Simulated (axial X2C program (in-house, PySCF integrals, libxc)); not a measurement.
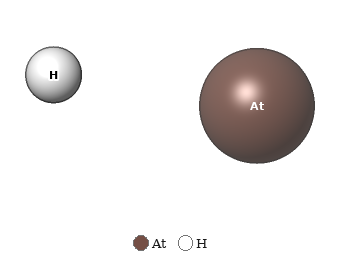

Fig. 1: The molecule at the reference distance of 2.320 Å.

# Relativistic diatomic calculation for AtH⁻

AtH⁻, single determinant with Ω = 1/2. The distance is the PBE0 minimum at charge −1. Computed at this level: expectation values, HF and Kohn-Sham, two-component X2C with atomic mean-field Coulomb and Gaunt terms, At dyall-acv3z, H dyall-av3z (cores contracted) (axial X2C program (in-house, PySCF integrals, libxc)).

### Results in brief

```tsv
quantity	value
outcome	converged; a filled level lies above zero
hardware	1 thread of Arm Neoverse V2, 24 GiB of memory available, shared host
wall time	4.7 s
peak memory	0.36 GiB
```

### Remarks

The highest filled level (PBE0, up to 0.33 eV) lies above zero. That is common for anions, where the functional's self-interaction leaves the outer electrons unbound; only the finite basis holds them, so such levels depend on it.

### The input
```
{"zs": [85, 1], "q": -1, "bas": ["dyall-acv3z", "dyall-av3z"], "r0": 1.79, "levels": ["PBE0", "HF", "PBE50", "TPSSh", "B3LYP"], "nst": 3}
```

The line is the task of a batch: nuclear charges, charge, bases, the levels to run, a first guess of the distance and further settings. This report covers the levels named above. The log is that of the reference distance, started from orbitals converged before.

The run was one of a batch that the task file lists, launched with:
```bash
python <driver script> task.json out
```

### The program's output
```
two-component X2C + atomic mean field  PBE0
basis functions 190  fitting functions 1034  grid points 5077
iter        total energy     max residual
   1     -22885.321943897     7.83e-05
   2     -22885.321943897     5.76e-06
converged
one-electron -31265.39546720  Coulomb 8805.28168073  exact exchange -103.80957440  xc functional -317.81587246  nuclear repulsion 19.38795816  atomic mean-field constant -22.97066874
```

### Expectation values by level of theory

```csv
quantity,PBE0,HF,PBE50,TPSSh,B3LYP
effective field for an electron dipole moment (GV/cm),59.4,74.4,65.5,56.9,55.4
field gradient at the first nucleus (a.u.),8.30,5.75,7.69,7.84,8.48
field gradient at the second nucleus (a.u.),0.00427,0.00415,0.00334,0.00549,0.00626
"A∥/gI, first nucleus (MHz)",2880,3040,3000,2770,2940
"A∥/gI, second nucleus (MHz)",139,188,151,147,144
```

Each column comes from one determinant, in a basis with contracted cores. The spread over the levels shows only part of the uncertainty.

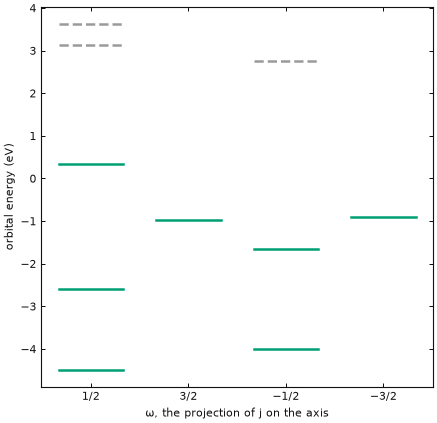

Fig. 2: Orbital energies (PBE0) near the frontier at 2.32 Å, filled (solid) and empty (dashed). The highest filled spinor (1/2; 46 % At p, 26 % H s) lies at 0.33 eV, the lowest empty one (−1/2; 65 % H s, 13 % At p) at 2.75 eV. A filled level above zero is held only by the finite basis .
